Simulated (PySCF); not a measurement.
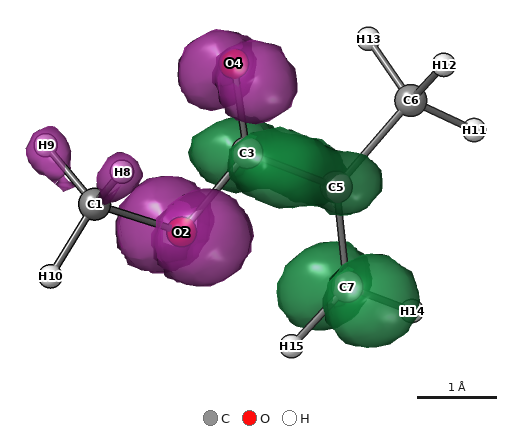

Figure. C₅H₈O₂, SMILES `COC(=O)C(C)=C`. Unrelaxed difference density of T₃ less the ground state (TDA triplet states), ±0.05 e/Å³; green: gain, purple: loss.

Method: PBE/def2-SVP; geometry: GFN2-xTB; program: PySCF. No frequency check shows the geometry to be a minimum. Without diffuse functions Rydberg states are missing, so the states' numbers hold for this basis only.

Geometry (Å), atoms numbered from 1:

```
C1      -2.5301   -0.1608    0.0001
O2      -1.1938   -0.6378    0.0014
C3      -0.2382    0.3058    0.0002
O4      -0.4853    1.4872   -0.0012
C5       1.1382   -0.2592    0.0001
C6       2.2262    0.7667    0.0016
C7       1.3508   -1.5707   -0.0009
H8      -2.7170    0.4494    0.8855
H9      -2.7161    0.4474   -0.8889
H10     -3.1672   -1.0414    0.0007
H11      3.2049    0.2961   -0.0021
H12      2.1297    1.4071    0.8756
H13      2.1306    1.4052   -0.8760
H14      2.3490   -1.9758   -0.0004
H15      0.5373   -2.2742   -0.0022
```

Q: How does the charge move on excitation?

A: 0.70 e is displaced in all, of which about 0.6 e passes between atoms: O2 (0.34 e) and O4 (0.15 e) lose electrons and C7 (0.26 e) and C3 (0.15 e) gain them. The state: 4.79 eV (259 nm), spin-forbidden from the singlet ground state; the leading pair carries 100 %; hole on O2 (42 %), O4 (35 %) and C1 and C3 (7 % each), electron on C7 (26 %), C3 (22 %) and O4 (19 %); their centroids lie 1.6 Å apart.

Cost of the run: 4 min on 1 thread of Intel(R) Xeon(R) Platinum 8259CL CPU @ 2.50GHz (Skylake/Cascade Lake), on a shared host, peak memory 0.71 GiB.
